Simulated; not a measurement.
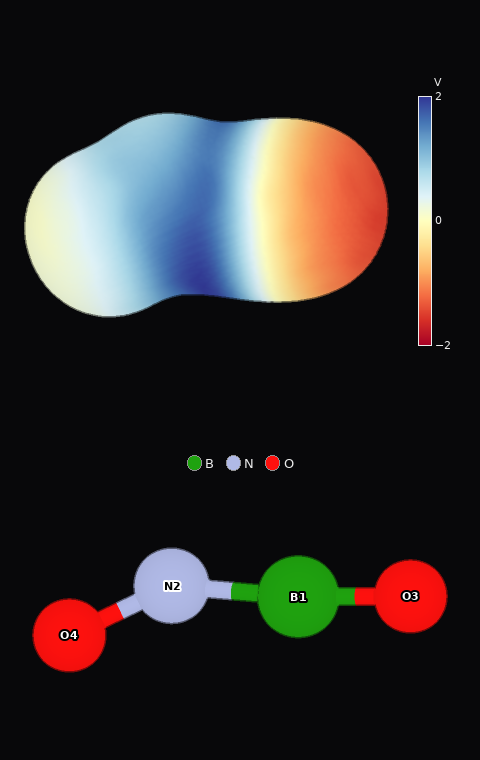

The picture shows: BNO2 (SMILES O=BN=O) (triplet). The electrostatic potential painted on the density surface at 0.002 e/bohr³, seen at a tilt; red is negative and blue positive. The bare structure is drawn below in the same view.

Geometry: PBE0-D3(BJ)/def2-SVP.

All numbers below come from isolated molecule in a Gaussian basis; Kohn-Sham density functional theory, functional PBE0.

Question: Where is the surface potential most negative and most positive?

Answer: The most negative region (about −1.5 V) lies over O3, the most positive (about +1.9 V) over B1. O3 is a likely acceptor of a hydrogen bond.

Question: How polar is the molecule by this calculation?

Answer: Its dipole moment is 1.97 D.

Run time: the run behind this (4 atoms in its input) took 12 s of wall time on one thread of Intel Xeon at 2.5 GHz (Skylake/Cascade Lake). The host was shared, and the program was a development build.
